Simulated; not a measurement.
Si19O15 (interface cell)

Si19O15 (interface cell), 68 atoms, a = 7.68 Å, b = 7.68 Å, c = 19.87 Å, α = 101.81°, β = 89.90°, γ = 90.00°.

All numbers below come from an electronic-structure code, DFT PBE, scalar-relativistic, plane waves, PAW.

The density is the valence pseudo-density of a PAW calculation; it isn't the true density close to the nuclei.

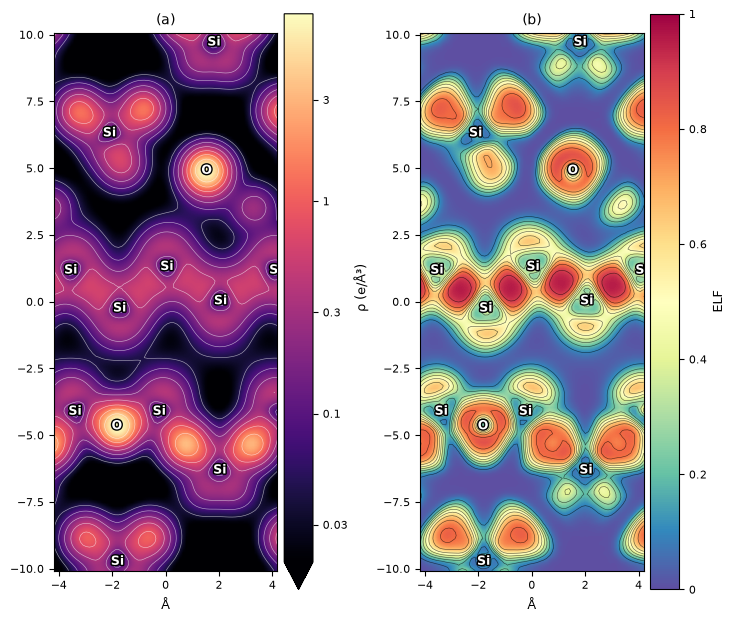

Figure 1. (a) valence pseudo-density; (b) ELF on the (100) plane of the calculation cell.

### What do the fields say about this system?

- Atoms in the plane: Si and O.
- Atoms just off the plane (O, 0.5 Å away) can leave unmarked features too.
- Si–Si (2.32 Å): the density is about 0.6 e/Å³ at the midpoint; the ELF peaks at about 0.95 between the atoms (a shared electron pair).
- Si–O (1.67 Å): ρ is about 1.1 e/Å³ halfway; the ELF peaks at about 0.85 between the atoms, as expected for a shared but strongly polarised pair.
- Si–Si (2.36 Å): ρ is about 0.57 e/Å³ halfway; the ELF peaks at about 0.95 between the atoms (localised, covalent bonding).
- Si–Si (2.38 Å): the density is about 0.54 e/Å³ at the midpoint; the ELF peaks at about 0.95 between the atoms: a shared electron pair.
- The density dies away to nearly zero in the voids.
- The ELF also peaks beside O, away from the bonds: lone-pair regions.

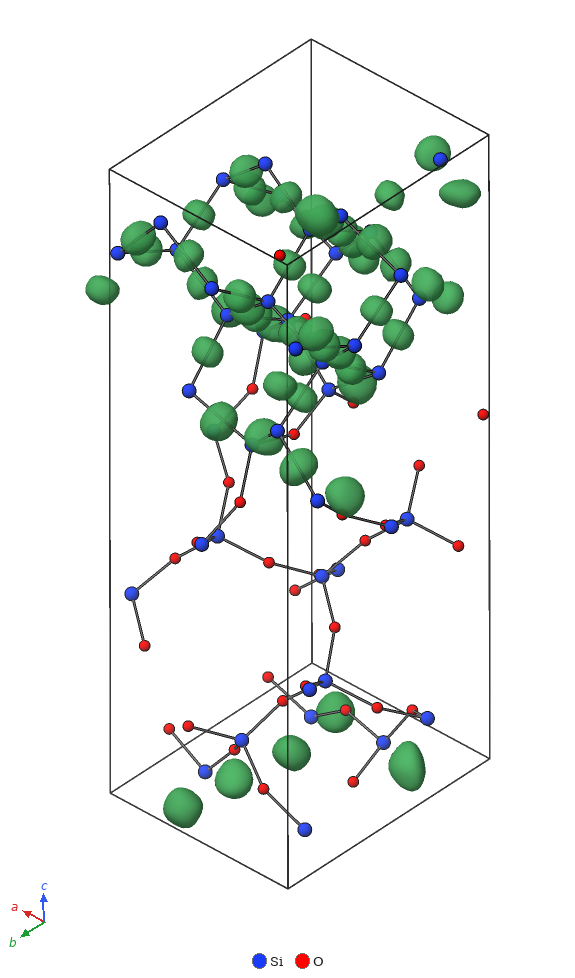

Figure 2. Isosurface of the ELF at 0.9 (green), seen at an oblique angle. Core shells and regions of very low density are left out. Sticks mark near contacts.

### What do the ELF domains correspond to?

At this value the surface marks out 46 regions between bonded Si–Si atoms (shared pairs), counted in one cell of 68 atoms. Any copies at cell faces, edges or corners count once. Profiles from the grid: Si–O (1.61 Å): the ELF peaks at about 0.85 between the atoms (a short, strongly polar bond). Si–Si (2.31 Å): the ELF peaks at about 1 between the atoms, as expected for localised, covalent bonding.

### Does the calculation give a band gap?

It is gapped, with a Kohn–Sham gap of 1.1 eV on the k-point mesh (the band edges may lie off the mesh, which would make the gap smaller).

Cost: the PBE single point behind this (68 atoms in its input) took 13 min (wall time) on 8 threads of Intel Xeon at 2.5 GHz (Skylake/Cascade Lake), with a peak memory of 8.4 GiB. Command: `dft run input.yaml --threads 8 --pin off --max-ram 32768MiB --backend cpu --events-out ev --progress --plain --runs-dir out`. The host was shared, so the time is rough. The program was a development build.
